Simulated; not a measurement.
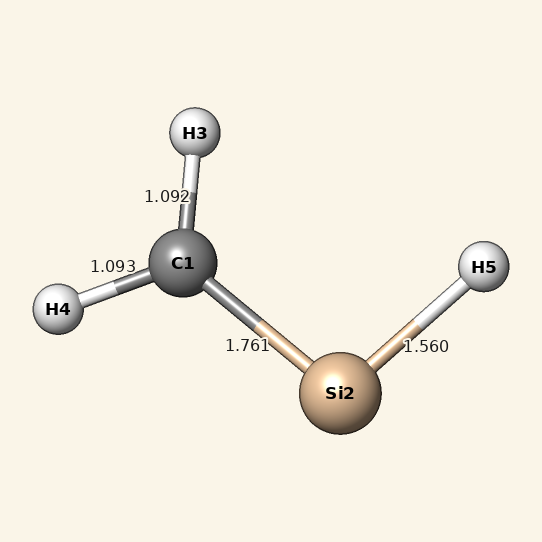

Bond lengths are marked in Å; every bond is drawn as one stick. The species has charge −1 and is a spin singlet. Computed geometry: PBE0-D4/def2-TZVPD optimisation. No frequency run is at hand to confirm it as a minimum.

Which of the marked bonds are single, double, triple or aromatic?

Answer. C1–Si2 double; C1–H3 single; C1–H4 single; Si2–H5 single. This is one Lewis structure.

Write the SMILES.

Answer. C=[SiH-]

Cost: the PBE0-D4/def2-TZVPD relaxation behind this (5 atoms in its input) took 11 s of wall time on 2 threads of Arm Neoverse V1. The host was shared, and the program was a development build.
